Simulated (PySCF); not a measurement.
# MP2/6-31G(d) (spherical functions) run of CH4OSZn (SMILES C[O][Zn][SH])

Aim: the vertical ionisation energy of CH4OSZn at MP2/6-31G* (spherical functions), from 2 runs. Input form: a Python script.

Program for the calculation: PySCF 2.14.0.

## Step 1: The system as given

CH4OSZn has 8 atoms, charge 0, and is taken as a singlet. As SMILES, `C[O][Zn][SH]`. The shape comes from GFN2-xTB, which is rough for such elements, and wasn't checked as a minimum.

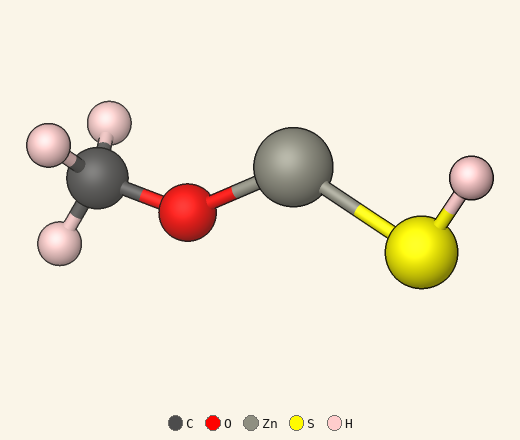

Viewed from a chosen angle; carbon dark grey, oxygen red, zinc grey, sulfur yellow, hydrogen pink.

## Step 2: The energy at MP2/6-31G(d) (spherical functions)

calc.py

```python
from pyscf import gto, mp

mol = gto.M(
    atom=[
    ('C', (0.485920, 1.636980, -0.239890)),
    ('O', (0.174830, 0.287550, -0.412630)),
    ('Zn', (-0.303250, -1.109120, 0.525750)),
    ('S', (-0.871210, -3.141100, -0.182400)),
    ('H', (-0.361300, 2.205980, 0.158600)),
    ('H', (1.353530, 1.782160, 0.413850)),
    ('H', (0.730650, 2.030810, -1.232910)),
    ('H', (-1.209170, -3.693270, 0.969640)),
],
    max_memory=1860,
    spin=0,
    basis='6-31g*',
    verbose=3,
)

myscf = mol.RHF()
myscf.conv_tol = 1e-10
myscf.kernel()
if not myscf.converged:
    myscf = myscf.newton().run(myscf.mo_coeff, myscf.mo_occ)

pt = mp.MP2(myscf, frozen=12).run()
etot = pt.e_tot
print('E = %.10f Eh' % etot)
```

Started as:

```console
$ OMP_NUM_THREADS=1 python calc.py
```

Log:

```text
converged SCF energy = -2290.07551541644
E(RMP2) = -2290.8028720742  E_corr = -0.727356657756291
E(SCS-RMP2) = -2290.76361431144  E_corr = -0.688098894998636
E = -2290.8028720742 Eh
```

It took 3.3 s on 1 thread of Arm Neoverse V1, shared host; peak memory 0.22 GiB.

## Step 3: The doublet cation, same level

job.py

```python
from pyscf import gto, scf, mp

mol = gto.M(
    atom='''
C      0.918256     3.093444    -0.453326
O      0.330381     0.543391    -0.779758
Zn    -0.573059    -2.095933     0.993524
S     -1.646348    -5.935819    -0.344686
H     -0.682758     4.168698     0.299711
H      2.557801     3.367794     0.782063
H      1.380728     3.837675    -2.329862
H     -2.285000    -6.979269     1.832354
''',
    charge=1,
    unit='bohr',
    spin=1,
    basis='6-31g*',
    verbose=3,
    max_memory=1860,
)

calc0 = scf.UHF(mol)
calc0.conv_tol = 1e-10
calc0.kernel()
if not calc0.converged:
    calc0 = calc0.newton().run(calc0.mo_coeff, calc0.mo_occ)

pt = mp.MP2(calc0, frozen=12).run()
e_tot = pt.e_tot
print('E = %.10f Eh' % e_tot)
```

Started as:

```console
$ OMP_NUM_THREADS=1 python job.py
```

Log:

```text
converged SCF energy = -2289.77021862647  <S^2> = 0.75990209  2S+1 = 2.0098777
E(UMP2) = -2290.47383176322  E_corr = -0.703613136753673
E(SCS-UMP2) = -2290.43606632351  E_corr = -0.665847697046702
E = -2290.4738317632 Eh
```

Wall time 5.1 s (1 thread of Arm Neoverse V1, shared host); peak memory 0.23 GiB.

## Step 4: Summary of results

Level: MP2/6-31G* (spherical functions), 12 core orbitals frozen.

| quantity | value |
| --- | --- |
| singlet CH4OSZn: total energy | -2290.80287 Eh |
| singlet CH4OSZn: dipole moment (Hartree–Fock density) | 4.99 D |
| singlet CH4OSZn: HOMO energy (Hartree–Fock orbitals) | -9.76 eV |
| singlet CH4OSZn: LUMO energy (Hartree–Fock orbitals) | 0.26 eV |
| singlet CH4OSZn: HOMO–LUMO gap (Hartree–Fock orbitals) | 10.02 eV |
| singlet CH4OSZn: correlation energy (12 core orbitals frozen) | -727.4 mEh |
| doublet cation: total energy | -2290.47383 Eh |
| doublet cation: HOMO energy (Hartree–Fock orbitals) (highest over α and β) | -15.13 eV |
| doublet cation: LUMO energy (Hartree–Fock orbitals) (lowest over α and β) | -7.10 eV |
| doublet cation: correlation energy (12 core orbitals frozen) | -703.6 mEh |
| doublet cation: ⟨S²⟩ of the reference determinant | 0.760 |
| vertical ionisation energy (to the doublet cation) | 8.954 eV |

In words: The vertical ionisation energy comes to 8.95 eV (864 kJ/mol). Mulliken charges (doublet cation) of the mean-field density run from -0.87 on O2 to +1.14 on Zn3; they depend strongly on the basis.
